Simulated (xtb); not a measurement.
**Energy and gradient calculation of O3**

O3, computed with GFN1-xTB (xtb 6.7.1 later snapshot).

The geometry comes from this level: PBE0-D4/def2-TZVP.

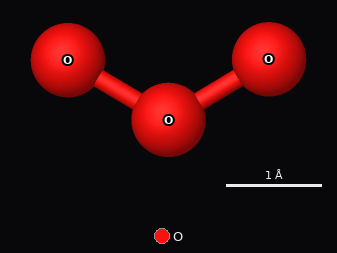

**Figure 1.** The structure as given in the input (ball-and-stick view, seen on its broad side).

Results in brief

- outcome: converged
- electrons treated: 18
- total energy: −13.752365 hartree
- dispersion energy: −0.000277 hartree
- basis functions: 12
- largest force: 0.420 eV/Å
- HOMO: −15.28 eV
- LUMO: −13.06 eV
- dipole moment: 1.35 D
- hardware: 1 thread of Arm Neoverse V2, 128 GiB of memory available, shared host
- peak memory: 0.076 GiB

Remarks

Settings chosen away from the usual ones: method = gfn1-xtb; task = gradient; x = {"accuracy": 0.01}.

Input file (coord)
```
$coord
      1.603810561970     -1.012704230187      0.773842848034  o
     -0.432558309927     -0.600177017181     -0.301222344265  o
     -1.171252252043      1.612881247368     -0.472620503769  o
$end
```

File .CHRG
```
0
```

File .UHF
```
0
```

Run as:
```bash
xtb coord --acc 0.01 --grad --gfn 1 | tee out.txt
```

What the program printed
```
* xtb version 6.7.1
   ID    Z sym.   atoms
    1    8 o      1-3

           -------------------------------------------------
          |                Calculation Setup                |
           -------------------------------------------------

          program call               : xtb coord --acc 0.01 --grad --gfn 1
          coordinate file            : coord
          omp threads                :                     1

           -------------------------------------------------
          |                 G F N 1 - x T B                 |
           -------------------------------------------------

      * Hamiltonian:
        H0-scaling (s, p, d)           1.850000    2.250000    2.000000
        zeta-weighting                 0.000000
      * Dispersion:
        s8                             2.400000
        a1                             0.630000
        a2                             5.000000
        s9                             0.000000
      * Repulsion:
        kExp                           1.500000
        rExp                           1.000000
      * Coulomb:
        alpha                          2.000000
        third order                    atomic
        anisotropic                    false
      * Halogen bond correction:
        rad-scale                      1.300000
        damping                        0.440000

          ...................................................
          :                      SETUP                      :
          :.................................................:
          :  # basis functions                  12          :
          :  # atomic orbitals                  12          :
          :  # shells                            6          :
          :  # electrons                        18          :
          :  # halogen bonds                     0          :
          :  max. iterations                   250          :
          :  Hamiltonian                  GFN1-xTB          :
          :  restarted?                      false          :
          :  GBSA solvation                  false          :
          :  PC potential                    false          :
          :  electronic temp.          300.0000000     K    :
          :  accuracy                    0.0100000          :
          :  -> integral cutoff          0.4500000E+02      :
          :  -> integral neglect         0.1000000E-09      :
          :  -> SCF convergence          0.1000000E-07 Eh   :
          :  -> wf. convergence          0.2000000E-06 e    :
          :  Broyden damping             0.4000000          :
          :  net charge                          0          :
          :  unpaired electrons                  0          :
          ...................................................

 iter      E             dE          RMSdq      gap      omega  full diag
   1    -13.7280043 -0.137280E+02  0.575E+00    2.52       0.0  T
   2    -13.7687324 -0.407281E-01  0.256E+00    2.17       1.0  T
   3    -13.7696229 -0.890508E-03  0.143E+00    2.23       1.0  T
   4    -13.7696551 -0.321711E-04  0.245E-02    2.22       2.4  T
   5    -13.7696567 -0.159019E-05  0.708E-04    2.22      81.5  T
   6    -13.7696567 -0.212766E-08  0.146E-04    2.22     395.2  T
   7    -13.7696567 -0.711111E-10  0.496E-05    2.22    1164.9  T
   8    -13.7696567 -0.305533E-11  0.750E-08    2.22  100000.0  T
   9    -13.7696567  0.000000E+00  0.197E-11    2.22  100000.0  T

   *** convergence criteria satisfied after 9 iterations ***

         #    Occupation            Energy/Eh            Energy/eV
      -------------------------------------------------------------
         1        2.0000           -1.0363654             -28.2009
       ...           ...                  ...                  ...
         3        2.0000           -0.8609802             -23.4285
         4        2.0000           -0.8232867             -22.4028
         5        2.0000           -0.7615648             -20.7232
         6        2.0000           -0.7428574             -20.2142
         7        2.0000           -0.6170611             -16.7911
         8        2.0000           -0.5942917             -16.1715
         9        2.0000           -0.5614125             -15.2768 (HOMO)
        10                         -0.4799336             -13.0597 (LUMO)
        11                          0.0549731               1.4959
        12                          0.1880321               5.1166
      -------------------------------------------------------------
                  HL-Gap            0.0814789 Eh            2.2172 eV
             Fermi-level           -0.5206730 Eh          -14.1682 eV

 SCC (total)                   0 d,  0 h,  0 min,  0.001 sec
 SCC setup                      ...        0 min,  0.000 sec (  3.361%)
 Dispersion                     ...        0 min,  0.000 sec (  1.784%)
 classical contributions        ...        0 min,  0.000 sec (  0.264%)
 integral evaluation            ...        0 min,  0.000 sec ( 17.941%)
 iterations                     ...        0 min,  0.001 sec ( 49.633%)
 molecular gradient             ...        0 min,  0.000 sec ( 20.891%)
 printout                       ...        0 min,  0.000 sec (  5.523%)

         :::::::::::::::::::::::::::::::::::::::::::::::::::::
         ::                     SUMMARY                     ::
         :::::::::::::::::::::::::::::::::::::::::::::::::::::
         :: total energy             -13.752365422343 Eh    ::
         :: gradient norm              0.010649138850 Eh/a0 ::
         :: HOMO-LUMO gap              2.217152773230 eV    ::
         ::.................................................::
         :: SCC energy               -13.769656667019 Eh    ::
         :: -> electrostatic           0.020757557046 Eh    ::
         :: repulsion energy           0.017568091056 Eh    ::
         :: dispersion energy         -0.000276846380 Eh    ::
         :: halogen bond corr.         0.000000000000 Eh    ::
         :: add. restraining           0.000000000000 Eh    ::
         :: total charge               0.000000000000 e     ::
         :::::::::::::::::::::::::::::::::::::::::::::::::::::

           -------------------------------------------------
          |                Property Printout                |
           -------------------------------------------------

    * Orbital Energies and Occupations

         #    Occupation            Energy/Eh            Energy/eV
      -------------------------------------------------------------
         1        2.0000           -1.0363654             -28.2009
         2        2.0000           -0.9665880             -26.3022
         3        2.0000           -0.8609802             -23.4285
         4        2.0000           -0.8232867             -22.4028
         5        2.0000           -0.7615648             -20.7232
         6        2.0000           -0.7428574             -20.2142
         7        2.0000           -0.6170611             -16.7911
         8        2.0000           -0.5942917             -16.1715
         9        2.0000           -0.5614125             -15.2768 (HOMO)
        10                         -0.4799336             -13.0597 (LUMO)
        11                          0.0549731               1.4959
        12                          0.1880321               5.1166
      -------------------------------------------------------------
                  HL-Gap            0.0814789 Eh            2.2172 eV
             Fermi-level           -0.5206730 Eh          -14.1682 eV

  Mulliken/CM5 charges         n(s)   n(p)   n(d)
     1     -0.18076 -0.18076   1.742  4.438  0.000
     2      0.36152  0.36152   1.632  4.006  0.000
     3     -0.18076 -0.18076   1.742  4.438  0.000

Wiberg/Mayer (AO) data.
largest (>0.10) Wiberg bond orders for each atom

 ---------------------------------------------------------------------------
     #   Z sym  total        # sym  WBO       # sym  WBO       # sym  WBO
 ---------------------------------------------------------------------------
     1   8      1.943 --     2      1.421     3      0.522
     2   8      2.842 --     3      1.421     1      1.421
     3   8      1.943 --     2      1.421     1      0.522
 ---------------------------------------------------------------------------

Topologies differ in total number of bonds
Writing topology from bond orders to xtbtopo.mol

 dipole moment from electron density (au)
     X       Y       Z
  -0.2885  -0.4003  -0.2009  total (Debye):    1.354

           -------------------------------------------------
          | TOTAL ENERGY              -13.752365422343 Eh   |
          | GRADIENT NORM               0.010649138850 Eh/α |
          | HOMO-LUMO GAP               2.217152773230 eV   |
           -------------------------------------------------

------------------------------------------------------------------------
------------------------------------------------------------------------
 total:
 *  cpu-time:     0 d,  0 h,  0 min,  0.004 sec
 * ratio c/w:     1.000 speedup
 SCF:
 *  cpu-time:     0 d,  0 h,  0 min,  0.001 sec
 * ratio c/w:     0.999 speedup
```

Standard error
```
normal termination of xtb
```

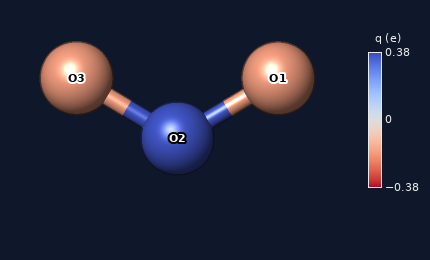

**Figure 2.** Mulliken charges, as the colour of each atom (ball-and-stick view, seen on its broad side; atoms are numbered from 1 in the order of the input). By element: O −0.18 to +0.36 e.
